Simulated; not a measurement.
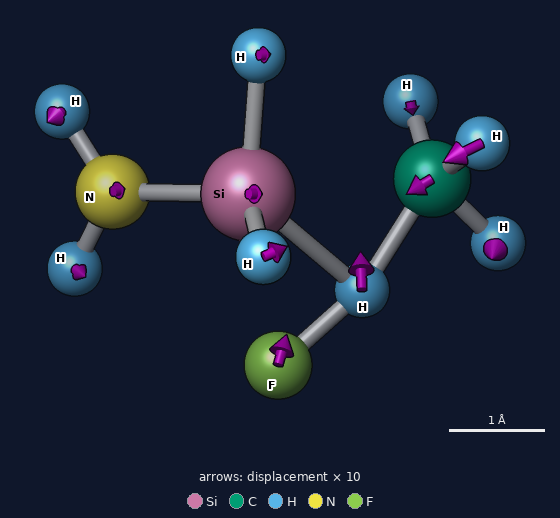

A saddle-point search of CH8FNSi (coarse preliminary run). The starting structure is drawn; purple arrows show the displacements, 10 times their true length. The two geometries are superimposed by the best rigid fit.

A ball-and-stick model, seen at a tilt.

The reaction that was planned forms Si1–F7, C2–H6 and breaks Si1–C2, H6–F7 (atoms numbered from 1 in input order).

Method: RKS PBE0-D4/def2-SVP.

**What happened in the run?**

The search converged after 7 steps with a largest force component of 0.0036 eV/Å and a curvature of −9.45 eV/Å² along the mode that it followed. The atom that moves furthest after the best rigid fit is an H atom (0.050 Å). Largest moves by element: H 0.050 Å, F 0.038 Å, C 0.034 Å, Si 0.022 Å, N 0.019 Å. Some distances before and after: C–H 1.393 → 1.330 Å, H–Si 1.849 → 1.819 Å. The run took of the order of 100 core-seconds on a shared host.
